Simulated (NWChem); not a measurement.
**Single-point calculation, with input and output: C₂HF₃ (charge +1)**

System: C₂HF₃, charge +1, multiplicity 2.
Method: BHLYP/def2-SVPD, UKS (NWChem 7.3.0).

The geometry is that of the parent species in another charge or spin state. The geometry comes from this level: PBE0-D4/def2-TZVP.

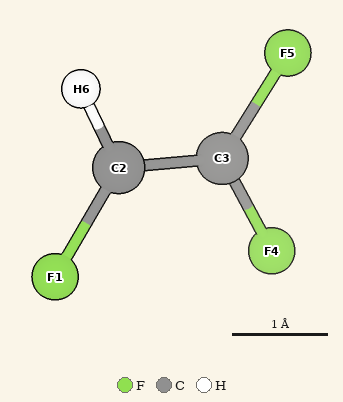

Fig. 1: The input geometry (ball-and-stick view, seen at a tilt; atoms are numbered from 1 in the order of the input).

**Results in brief**

```json
{"quantity": "outcome", "value": "converged"}
{"quantity": "total energy", "value": "−375.476547 hartree"}
{"quantity": "⟨S²⟩", "value": "0.753"}
{"quantity": "hardware", "value": "1 thread of AMD EPYC (Zen 5), 16 GiB of memory available, shared host"}
{"quantity": "wall time", "value": "12 s"}
{"quantity": "peak memory", "value": "0.12 GiB"}
```

**Input**
```
START c2hf3
TITLE "C2HF3"
memory total 2200 mb
charge 1
GEOMETRY noautosym nocenter noautoz
 F     -0.886000    -0.775600     1.311900
 C     -0.353300     0.181600     0.553600
 C      0.342700    -0.121300    -0.526600
 F      0.577800    -1.334100    -0.955300
 F      0.885500     0.787000    -1.303100
 H     -0.524600     1.198400     0.873400
END
BASIS spherical bse
 F library def2-SVPD
 C library def2-SVPD
 H library def2-SVPD
END
DFT
 xc bhlyp
 mult 2
 grid fine
 convergence energy 1e-08
 iterations 100
 mulliken
 print low
END
TASK dft
```

Command:
```bash
nwchem c2hf3.nw > c2hf3.out
```

**What the program printed**
```
Northwest Computational Chemistry Package (NWChem) 7.3.0
             --------------------------------------------------------

           Job information
           ---------------

    nwchem branch   = 7.3.0
    use scalapack   = T
    input           = c2hf3.nw
    prefix          = c2hf3.
    data base       = ./c2hf3.db
    status          = startup
    nproc           =        1

           Memory information
           ------------------

    heap     =     72089600 doubles =      550.0 Mbytes
    stack    =     72089597 doubles =      550.0 Mbytes
    global   =    144179200 doubles =     1100.0 Mbytes (distinct from heap & stack)
    total    =    288358397 doubles =     2200.0 Mbytes
    verify   = yes
    hardfail = no

           Directory information
           ---------------------

  0 permanent = .
  0 scratch   = .

                                NWChem Input Module
                                -------------------

                                       C2HF3
                                       -----

 Scaling coordinates for geometry "geometry" by  1.889725989
 (inverse scale =  0.529177249)

                             Geometry "geometry" -> ""
                             -------------------------

 Output coordinates in angstroms (scale by  1.889725989 to convert to a.u.)

  No.       Tag          Charge          X              Y              Z
 ---- ---------------- ---------- -------------- -------------- --------------
    1 F                    9.0000    -0.88600000    -0.77560000     1.31190000
    2 C                    6.0000    -0.35330000     0.18160000     0.55360000
    3 C                    6.0000     0.34270000    -0.12130000    -0.52660000
    4 F                    9.0000     0.57780000    -1.33410000    -0.95530000
    5 F                    9.0000     0.88550000     0.78700000    -1.30310000
    6 H                    1.0000    -0.52460000     1.19840000     0.87340000

      Atomic Mass
      -----------

      F                 18.998400
      C                 12.000000
      H                  1.007825

 Effective nuclear repulsion energy (a.u.)     173.9739473170

            Nuclear Dipole moment (a.u.)
            ----------------------------
        X                 Y               Z
 ---------------- ---------------- ----------------
     8.7069124924   -19.5475145985   -14.1410085451

            XYZ format geometry
            -------------------
     6
 geometry
 F                    -0.88600000    -0.77560000     1.31190000
 C                    -0.35330000     0.18160000     0.55360000
 C                     0.34270000    -0.12130000    -0.52660000
 F                     0.57780000    -1.33410000    -0.95530000
 F                     0.88550000     0.78700000    -1.30310000
 H                    -0.52460000     1.19840000     0.87340000

 ==============================================================================
                                internuclear distances
 ------------------------------------------------------------------------------
       center one      |      center two      | atomic units |  angstroms
 ------------------------------------------------------------------------------
    2 C                |   1 F                |     2.51768  |     1.33230
    3 C                |   2 C                |     2.49487  |     1.32023
    4 F                |   3 C                |     2.47109  |     1.30765
    5 F                |   3 C                |     2.48022  |     1.31248
    6 H                |   2 C                |     2.04011  |     1.07958
 ------------------------------------------------------------------------------
                         number of included internuclear distances:          5
 ==============================================================================

 ==============================================================================
                                 internuclear angles
 ------------------------------------------------------------------------------
        center 1       |       center 2       |       center 3       |  degrees
 ------------------------------------------------------------------------------
    1 F                |   2 C                |   3 C                |   120.77
    1 F                |   2 C                |   6 H                |   116.40
    3 C                |   2 C                |   6 H                |   122.83
    2 C                |   3 C                |   4 F                |   125.16
    2 C                |   3 C                |   5 F                |   122.91
    4 F                |   3 C                |   5 F                |   111.93
 ------------------------------------------------------------------------------
                            number of included internuclear angles:          6
 ==============================================================================

                      Basis "ao basis" -> "" (spherical)
                      -----
  [basis functions not shown]

 Summary of "ao basis" -> "" (spherical)
 ------------------------------------------------------------------------------
       Tag                 Description            Shells   Functions and Types
 ---------------- ------------------------------  ------  ---------------------
 F                         def2-SVPD                 9       23   4s3p2d
 C                         def2-SVPD                 8       20   4s2p2d
 H                         def2-SVPD                 4        8   2s2p

                                 NWChem DFT Module
                                 -----------------

                                       C2HF3

  Caching 1-el integrals
   Time after variat. SCF:      0.2

     ---------------------------------------------
      Total Density - Mulliken Population Analysis
     ---------------------------------------------

    Atom       Charge   Shell Charges
 -----------   ------   -------------------------------------------------------
    1 F    9     9.60   1.99  1.20  0.74  0.07  3.58  1.89  0.10  0.01  0.03
    2 C    6     5.14   1.99  0.99  0.25 -0.07  1.62  0.31  0.06  0.00
    3 C    6     4.18   1.99  0.93 -0.03 -0.11  1.39  0.02  0.11 -0.11
    4 F    9     9.60   1.99  1.20  0.73  0.08  3.59  1.88  0.10  0.01  0.02
    5 F    9     9.54   1.99  1.20  0.73  0.04  3.58  1.88  0.10  0.01  0.02
    6 H    1     0.93   0.64  0.28  0.02 -0.01

     --------------------------------------------
      Spin Density - Mulliken Population Analysis
     --------------------------------------------

    Atom       Charge   Shell Charges
 -----------   ------   -------------------------------------------------------
    1 F    9     0.05   0.00  0.00 -0.00 -0.00  0.05  0.01 -0.00  0.00  0.00
    2 C    6     0.48   0.00  0.00 -0.00  0.00  0.31  0.16  0.01  0.00
    3 C    6     0.39   0.00  0.00  0.00  0.00  0.24  0.13  0.01  0.01
    4 F    9     0.04   0.00  0.00 -0.00 -0.00  0.03  0.00 -0.00  0.00  0.00
    5 F    9     0.04   0.00  0.00  0.00 -0.00  0.04  0.00 -0.00  0.00  0.00
    6 H    1    -0.01   0.00  0.00  0.00 -0.01
   Time prior to 1st pass:      0.2

           Memory utilization after 1st SCF pass:
           Heap Space remaining (MW):       37.45            37450144
          Stack Space remaining (MW):       72.09            72088436

   convergence    iter        energy       DeltaE   RMS-Dens  Diis-err    time
 ---------------- ----- ----------------- --------- --------- ---------  ------
 d= 0,ls=0.0,diis     1   -375.2448672237 -5.49D+02  9.36D-03  6.03D-01     1.7
                                                     9.32D-03  6.16D-01
 d= 0,ls=0.0,diis     2   -375.0443888317  2.00D-01  5.08D-03  1.32D+00     3.1
                                                     5.13D-03  1.28D+00
 d= 0,ls=0.0,diis     3   -375.4752566976 -4.31D-01  5.35D-04  2.96D-03     4.5
                                                     5.04D-04  3.32D-03
 d= 0,ls=0.0,diis     4   -375.4757642258 -5.08D-04  2.19D-04  2.42D-03     5.9
                                                     2.25D-04  2.35D-03
 d= 0,ls=0.0,diis     5   -375.4765298062 -7.66D-04  4.14D-05  3.76D-05     7.4
                                                     4.47D-05  3.20D-05
  Resetting Diis
 d= 0,ls=0.0,diis     6   -375.4765457619 -1.60D-05  1.46D-05  1.72D-06     8.9
                                                     1.52D-05  2.95D-06
 d= 0,ls=0.0,diis     7   -375.4765470802 -1.32D-06  8.51D-06  9.60D-07    10.3
                                                     9.22D-06  9.10D-07
 d= 0,ls=0.0,diis     8   -375.4765470898 -9.66D-09  4.63D-06  1.34D-06    11.8
                                                     4.70D-06  1.31D-06

         Total DFT energy =     -375.476547089842
      One electron energy =     -853.330807470233
           Coulomb energy =      345.861145203547
    Exchange-Corr. energy =      -41.980832140133
 Nuclear repulsion energy =      173.973947316977

 Numeric. integr. density =       39.000000075523

     Total iterative time =     11.6s

     ---------------------------------------------
      Total Density - Mulliken Population Analysis
     ---------------------------------------------

    Atom       Charge   Shell Charges
 -----------   ------   -------------------------------------------------------
    1 F    9     9.40   1.99  1.16  0.80  0.12  3.30  1.87  0.12  0.01  0.03
    2 C    6     5.39   1.99  0.96  0.26 -0.09  1.95  0.23  0.08  0.01
    3 C    6     4.53   1.99  0.97 -0.14 -0.18  1.86 -0.03  0.14 -0.08
    4 F    9     9.39   1.99  1.16  0.80  0.14  3.31  1.85  0.12  0.01  0.02
    5 F    9     9.36   1.99  1.16  0.80  0.11  3.31  1.86  0.11  0.01  0.02
    6 H    1     0.94   0.72  0.22  0.03 -0.03

     --------------------------------------------
      Spin Density - Mulliken Population Analysis
     --------------------------------------------

    Atom       Charge   Shell Charges
 -----------   ------   -------------------------------------------------------
    1 F    9     0.10  -0.00  0.01 -0.00  0.01  0.10  0.00 -0.01 -0.00 -0.01
    2 C    6     0.49  -0.00  0.02  0.02 -0.01  0.31  0.14  0.01  0.01
    3 C    6     0.34  -0.00  0.01 -0.00 -0.01  0.21  0.11  0.01  0.02
    4 F    9     0.06  -0.00  0.00 -0.00  0.00  0.06  0.00 -0.01 -0.00 -0.01
    5 F    9     0.07  -0.00  0.00 -0.00  0.01  0.07  0.00 -0.00 -0.00 -0.01
    6 H    1    -0.06  -0.02 -0.03  0.00 -0.01

     -------------------------------------------
      Total Density - Lowdin Population Analysis
     -------------------------------------------

    Atom       Charge   Shell Charges
 -----------   ------   -------------------------------------------------------
    1 F    9     9.01   1.98  0.99  0.59  0.11  3.16  1.80  0.20  0.01  0.18
    2 C    6     5.54   1.96  0.47  0.18  0.09  1.67  0.63  0.16  0.39
    3 C    6     5.66   1.96  0.44  0.15  0.08  1.58  0.59  0.28  0.58
    4 F    9     8.94   1.98  0.98  0.58  0.10  3.16  1.76  0.19  0.01  0.17
    5 F    9     8.95   1.98  0.98  0.58  0.10  3.16  1.77  0.19  0.01  0.17
    6 H    1     0.89   0.54  0.16  0.07  0.13

     ------------------------------------------
      Spin Density - Lowdin Population Analysis
     ------------------------------------------

    Atom       Charge   Shell Charges
 -----------   ------   -------------------------------------------------------
    1 F    9     0.14   0.00  0.00 -0.00 -0.00  0.10  0.01 -0.00  0.00  0.03
    2 C    6     0.38   0.00  0.01  0.00 -0.00  0.27  0.08  0.01  0.01
    3 C    6     0.28   0.00  0.00  0.00 -0.00  0.18  0.05  0.02  0.04
    4 F    9     0.09   0.00  0.00 -0.00 -0.00  0.06  0.01 -0.00  0.00  0.02
    5 F    9     0.09   0.00  0.00 -0.00 -0.00  0.07  0.01 -0.00  0.00  0.02
    6 H    1     0.01  -0.01 -0.00  0.01  0.01

     --------------------------
     Expectation value of S2:
     --------------------------
      <S2> =      0.7530 (Exact =     0.7500)

 Task  times  cpu:       11.8s     wall:       11.8s
 Total times  cpu:       11.8s     wall:       11.8s
```

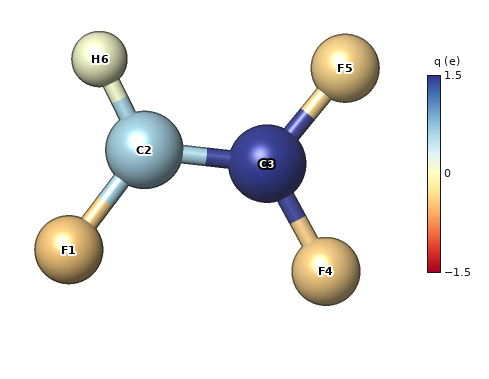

Fig. 2: Mulliken charges, as the colour of each atom (ball-and-stick view, seen on its broad side; atoms are numbered from 1 in the order of the input). By element: F −0.40 to −0.36, C +0.61 to +1.47 and H +0.06 e.
